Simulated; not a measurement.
## Electronic structure of CH5O3Ta (SMILES [CH3][Ta](=[O])([OH])[OH]) in real space

Input

```
crystal:
  periodic: [false, false, false]
  atoms:
    - {symbol: C, position_ang: [-0.309989, -1.360707, -0.693157]}
    - {symbol: Ta, position_ang: [0.242124, 0.453081, 0.347132]}
    - {symbol: O, position_ang: [1.546543, -0.011114, 1.368034]}
    - {symbol: O, position_ang: [-1.262259, 1.018620, 1.370094]}
    - {symbol: O, position_ang: [0.808713, 1.722184, -0.955873]}
    - {symbol: H, position_ang: [-0.606178, -2.137978, 0.017822]}
    - {symbol: H, position_ang: [0.536290, -1.747544, -1.268986]}
    - {symbol: H, position_ang: [-1.144030, -1.184629, -1.380266]}
    - {symbol: H, position_ang: [-1.393209, 1.079032, 2.316377]}
    - {symbol: H, position_ang: [1.665096, 2.117854, -1.118076]}
basis:
  gaussian: {orbitals: def2-TZVPP}
hamiltonian: {xc: pbe0, dispersion: d4}
output: {orbitals: {seedname: orbitals}}
```

Run with:

```sh
dft run in.yaml --threads 4 --pin off --events-out ev --progress --plain --max-ram 10444MiB
```

Geometry: PBE0-D4/def2-TZVP; core potentials replace the inner electrons of Ta.

These are results of an electronic-structure code, RKS PBE0-D4/def2-TZVPP, not measurements.

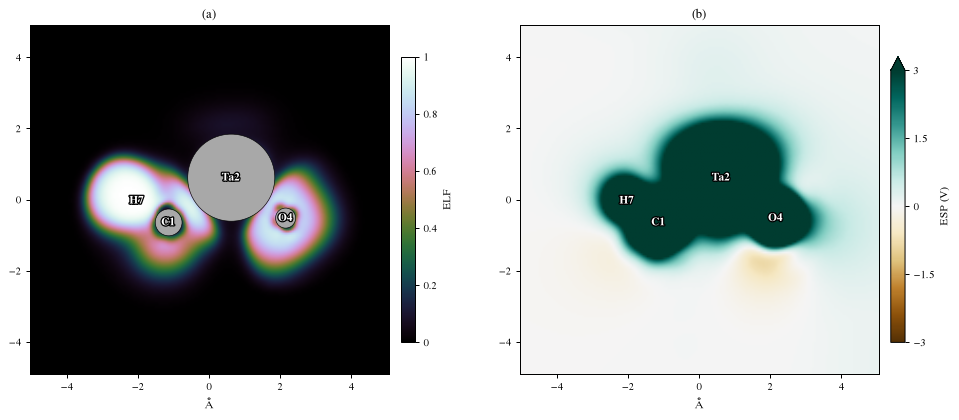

Figure 1. (a) electron localisation function; (b) electrostatic potential on the plane of atoms Ta2, C1 and H7. Grey discs cover the atomic cores in the ELF map.

Question: Interpret the plot.

Answer: The section cuts through C, Ta, O and H sites.
C–Ta (2.16 Å): the ELF peaks at about 0.95 in the valence shell of C, 0.7 Å from its nucleus, and is about 0.55 at the midpoint.
Ta–O (1.91 Å): the ELF peaks at about 0.85 in the valence shell of O, 0.6 Å from its nucleus, and drops to about 0.25 between the two atoms.
C–H (1.09 Å): the ELF climbs to about 1 towards the hydrogen, as it does in any bond to H: an ordinary covalent bond to hydrogen.
In this plane, outside the dense part of the molecule, the potential is most negative (−0.8 V) near O4.

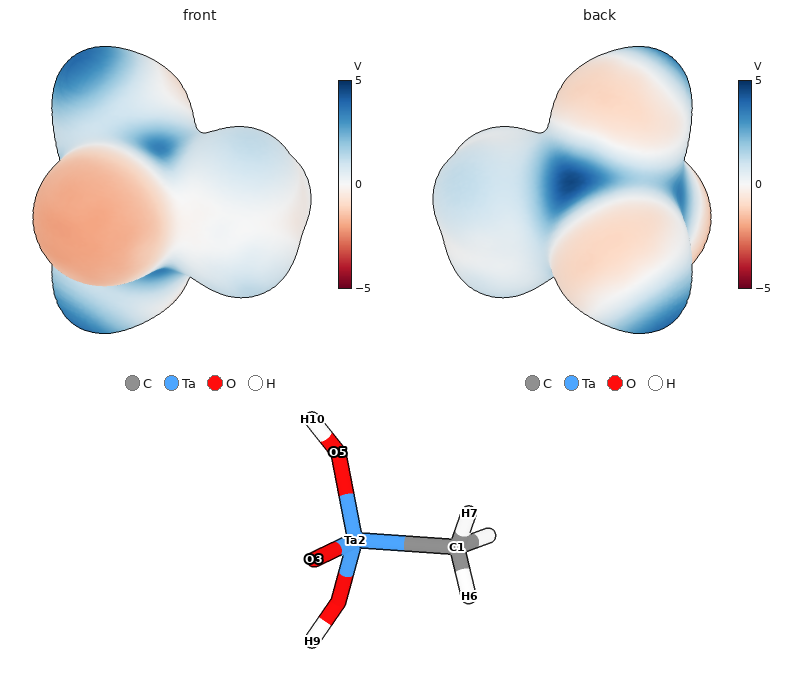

Figure 2. The molecular electrostatic potential painted on the density surface at 0.004 e/bohr³, seen from the front and from behind; the colour scale runs from red (negative) to blue (positive). The bare structure is drawn below in the same view.

Question: Which sites attract a positive test charge, and which a negative one?

Answer: A positive charge is drawn to the negative regions and a negative charge to the positive ones. The most negative region (about −2.0 V) lies over O3, the most positive (about +4.2 V) over Ta2. O3 is a likely acceptor of a hydrogen bond.

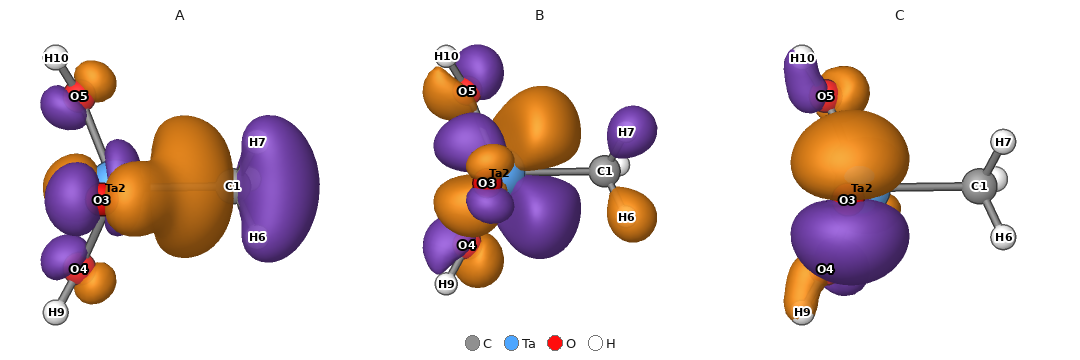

Figure 3. Three frontier orbitals at ±0.1 Å⁻³ᐟ² (orange and purple are the two phases), in no order.

Question: Which picture is the HOMO−1, the HOMO and the LUMO?

Answer: C is the HOMO−1 (−9.21 eV). It lies mainly on O3 (about 70 %) and Ta2 (about 20 %). A is the HOMO (−8.32 eV). By Hirshfeld shares it lies mainly on C1 (about 45 %), Ta2 (about 25 %) and O3 (about 10 %). B is the LUMO (−0.65 eV). Its weight (Hirshfeld) is mainly on Ta2 (about 65 %), O4 (about 10 %) and O5 (about 10 %).

Question: What is the HOMO–LUMO gap?

Answer: 7.67 eV between the orbital energies.

Run time: a run of the PBE0-D4/def2-TZVPP single point behind this (10 atoms in its input) took 3.5 s on 4 threads of Arm Neoverse V1. The host was shared, and the program was a development build.
